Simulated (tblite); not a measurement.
**Geometry relaxation, with input and output: B2O2**

B2O2 (Diboron dioxide), SMILES O=BB=O, computed with GFN2-xTB geometry optimisation, gas phase (tblite 0.8.0).

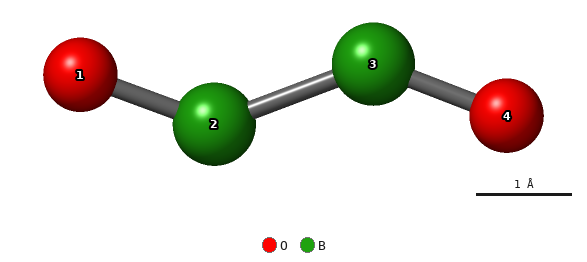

Figure 1. The starting structure (ball-and-stick view, seen at a tilt; atoms are numbered from 1 in the order of the input). Bond lengths as drawn: B–B 1.84 Å and B–O 1.51 Å.

The input
```
{"job": {"xc": "GFN2-xTB", "basis": "xTB", "kind": "relax"}, "charge": 0, "multiplicity": 1}
O      2.240700     0.747100     0.038800
B      0.868000     0.183500    -0.236100
B     -0.843000     0.589100     0.297300
O     -2.255400     0.265100    -0.122800
```

The first line tells a small driver script what to run in tblite; the rest is the geometry in Å.

Machine: 1 CPU thread, shared host.

Launch command:
```bash
OMP_NUM_THREADS=1 python <driver script> task.json out
```

The program's output
```
step      E/eV     max force
  0    -284.75272   11.004
  1    -289.68991    3.166
  2    -289.77581    8.048
  3    -290.47259    3.075
  4    -290.75625    4.987
  5    -290.94380    1.529
  6    -290.99421    1.136
  7    -291.03017    0.452
  8    -291.02851    0.637
  9    -291.03154    0.073
 10    -291.03174    0.061
 11    -291.03323    0.101
 12    -291.03350    0.096
 13    -291.03425    0.140
 14    -291.03474    0.133
 15    -291.03495    0.061
 16    -291.03498    0.015
 17    -291.03498    0.015
 18    -291.03498    0.030
 19    -291.03498    0.002
```

Trajectory as extended XYZ (Å, eV, eV/Å), 12 frames, from step=0 to step=19
```
4
Properties=species:S:1:pos:R:3:forces:R:3 step=0 energy=-284.75272
O     2.2407    0.7471    0.0388   -9.7150  -4.4740  -2.3620
B     0.8680    0.1835   -0.2361    7.5750   5.6870   3.7400
B    -0.8430    0.5891    0.2973   -7.9520  -3.9110  -4.8350
O    -2.2554    0.2651   -0.1228   10.0930   2.6980   3.4570
4
Properties=species:S:1:pos:R:3:forces:R:3 step=1 energy=-289.68991
O     2.1019    0.6832    0.0051   -2.1000  -1.4300  -0.8820
B     0.9762    0.2647   -0.1827   -0.1910   2.4150   2.0390
B    -0.9566    0.5332    0.2282    0.0550  -1.9110  -2.3460
O    -2.1112    0.3036   -0.0734    2.2360   0.9270   1.1890
4
Properties=species:S:1:pos:R:3:forces:R:3 step=3 energy=-290.47259
O     2.0640    0.6407   -0.0244    0.5830  -0.2940  -0.2940
B     0.9225    0.3455   -0.1080   -2.7400   0.9040   1.0640
B    -0.9081    0.4653    0.1453    2.7300  -0.8460  -1.0930
O    -2.0682    0.3332   -0.0358   -0.5730   0.2370   0.3230
4
Properties=species:S:1:pos:R:3:forces:R:3 step=5 energy=-290.94380
O     2.0333    0.6065   -0.0472   -1.4300  -0.4080  -0.0870
B     0.8454    0.4202   -0.0368    0.3910   0.5820   0.3380
B    -0.8344    0.4024    0.0668   -0.4620  -0.3100  -0.5030
O    -2.0341    0.3557   -0.0057    1.5020   0.1360   0.2520
4
Properties=species:S:1:pos:R:3:forces:R:3 step=6 energy=-290.99421
O     2.0191    0.6001   -0.0496   -1.0980  -0.2890  -0.0330
B     0.8319    0.4350   -0.0238    0.4270   0.3950   0.1880
B    -0.8223    0.3911    0.0515   -0.3390  -0.1700  -0.3150
O    -2.0184    0.3585   -0.0010    1.0100   0.0640   0.1600
4
Properties=species:S:1:pos:R:3:forces:R:3 step=8 energy=-291.02851
O     1.9923    0.5883   -0.0522   -0.4340  -0.0930   0.0400
B     0.8075    0.4623   -0.0019    0.5270   0.1030  -0.0360
B    -0.8039    0.3729    0.0240    0.5420   0.0360  -0.0240
O    -1.9856    0.3613    0.0072   -0.6350  -0.0460   0.0200
4
Properties=species:S:1:pos:R:3:forces:R:3 step=10 energy=-291.03174
O     1.9917    0.5875   -0.0516    0.0220  -0.0450   0.0190
B     0.8114    0.4629   -0.0030    0.0200   0.0560  -0.0120
B    -0.8025    0.3741    0.0242   -0.0390   0.0270  -0.0370
O    -1.9903    0.3603    0.0076   -0.0030  -0.0370   0.0300
4
Properties=species:S:1:pos:R:3:forces:R:3 step=12 energy=-291.03350
O     1.9967    0.5742   -0.0461    0.0120  -0.0080   0.0280
B     0.8133    0.4805   -0.0047   -0.0800  -0.0180  -0.0490
B    -0.8059    0.3804    0.0118    0.0190   0.0630   0.0210
O    -1.9939    0.3497    0.0162    0.0490  -0.0370  -0.0010
4
Properties=species:S:1:pos:R:3:forces:R:3 step=13 energy=-291.03425
O     1.9979    0.5666   -0.0412   -0.0360   0.0000   0.0220
B     0.8127    0.4883   -0.0094   -0.0400  -0.0260  -0.0420
B    -0.8070    0.3883    0.0072    0.1270   0.0540   0.0260
O    -1.9934    0.3416    0.0205   -0.0510  -0.0280  -0.0060
4
Properties=species:S:1:pos:R:3:forces:R:3 step=15 energy=-291.03495
O     1.9969    0.5589   -0.0348   -0.0100   0.0030   0.0010
B     0.8108    0.4939   -0.0177   -0.0060  -0.0070  -0.0040
B    -0.8060    0.4004    0.0051    0.0600   0.0070   0.0050
O    -1.9914    0.3315    0.0245   -0.0440  -0.0030  -0.0020
4
Properties=species:S:1:pos:R:3:forces:R:3 step=17 energy=-291.03498
O     1.9965    0.5594   -0.0349    0.0010   0.0010   0.0000
B     0.8105    0.4930   -0.0179   -0.0030  -0.0020   0.0000
B    -0.8056    0.4006    0.0058    0.0150   0.0010   0.0010
O    -1.9912    0.3317    0.0241   -0.0140   0.0000  -0.0010
4
Properties=species:S:1:pos:R:3:forces:R:3 step=19 energy=-291.03498
O     1.9965    0.5594   -0.0349    0.0010   0.0010   0.0000
B     0.8105    0.4930   -0.0179   -0.0010  -0.0020   0.0000
B    -0.8055    0.4006    0.0058    0.0000   0.0000   0.0010
O    -1.9913    0.3317    0.0241    0.0010   0.0010  -0.0010
```

Results in brief

```csv
quantity,value
outcome,converged
total energy,−291.0350 eV
peak memory,0.18 GiB
```

Run time: the GFN2-xTB geometry optimisation behind this (4 atoms in its input) needed 0.03 s (wall time) on one thread of Arm Neoverse V2. The machine was shared, so the time is rough.
